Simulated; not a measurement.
# SnF2 (slab): what the fields show

The calculation's input:

```
crystal:
  lattice:
    - [3.8898698232, 0.0, 0.0]
    - [-1.9449349116, 3.3687260843, 0.0]
    - [0.0, 0.0, 21.3710292608]
  atoms:
    - { symbol: Sn, position: [0.0, 0.0, 0.2558490398] }
    - { symbol: F, position: [0.3333333333, 0.6666666667, 0.3011326479] }
    - { symbol: F, position: [0.6666666667, 0.3333333333, 0.2105654316] }
    - { symbol: Sn, position: [1.3333333333, 1.6666666667, 0.4619932819] }
    - { symbol: F, position: [1.0, 1.0, 0.5072768901] }
    - { symbol: F, position: [0.6666666667, 1.3333333333, 0.4167096737] }
basis:
  ecutwfc: 420
kpoints:
  mp_grid: { grid: [9, 9, 1] }
hamiltonian:
  xc: pbe
  dispersion: d3bj
scf:
  occupations: { method: gaussian, width: 0.05 }
output:
  forces: true
  eigenvalues: true
  write_density: true
  write_potential: true
  elf: true
  volumetric_format: npy
efield:
  axis: 3
  dipole_correction: true
  ramp_width: 0.04
```

Command:

```sh
dft run input.yaml --threads 1 --pin off --max-ram 3072MiB --backend cpu --events-out ev --progress --plain --runs-dir out
```

These are results of DFT PBE+D3(BJ), scalar-relativistic, plane waves, PAW, not measurements.

In a PAW calculation such maps are meaningful between the atoms, not at the nuclei.

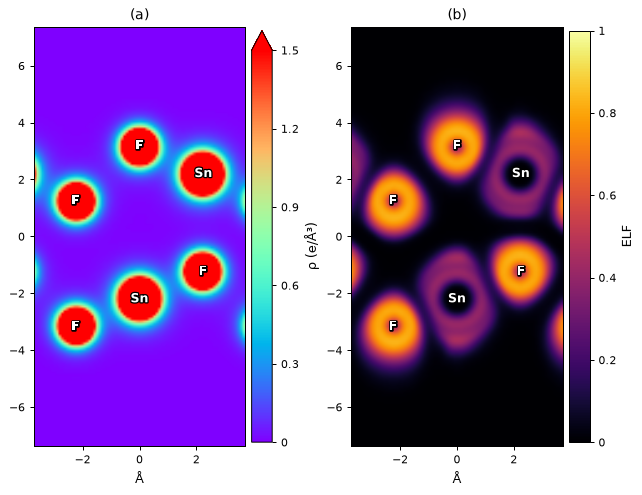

Figure 1. (a) valence pseudo-density; (b) ELF on the (110) plane of the calculation cell, a cut from vacuum to vacuum.

Question: Read the bonding off the picture.

Answer: The section cuts through Sn and F sites.
Sn–F (2.45 Å): the density is about 0.28 e/Å³ at the midpoint; the ELF is about 0.15 at the midpoint (no localised pair shows between them).
The density dies away to nearly zero in the vacuum.
The ELF also peaks beside F, away from the bonds: lone-pair regions.

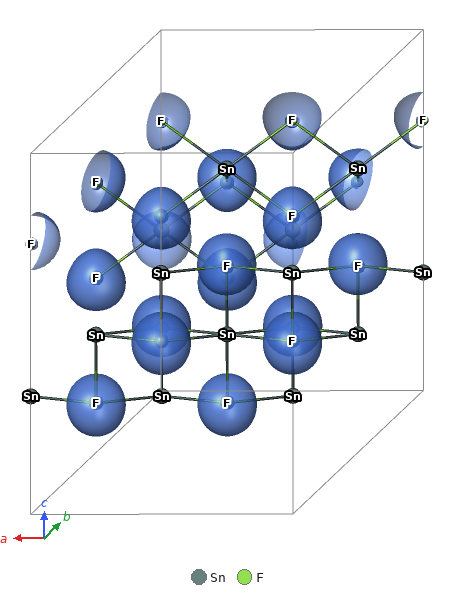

Figure 2. Isosurface of the electron localisation function at 0.6 (blue), seen at an oblique angle. Core shells and regions of very low density are left out. Sticks mark near contacts.

Question: What do the ELF domains correspond to?

Answer: At this value the surface marks out four regions wrapped around F (the valence shell of each), counted in one cell of 6 atoms. Counts are for one cell; the picture repeats the cell along the surface.

Question: Does the calculation give a band gap?

Answer: It is gapped, with a Kohn–Sham gap of 2.1 eV on the k-point mesh, an upper bound to the gap of this method.

The PBE+D3(BJ) single point behind this (6 atoms in its input) took 12 s of wall time on one thread of Arm Neoverse V1, with a peak memory of 0.43 GiB. The host was shared, so the time is rough. The program was a development build.
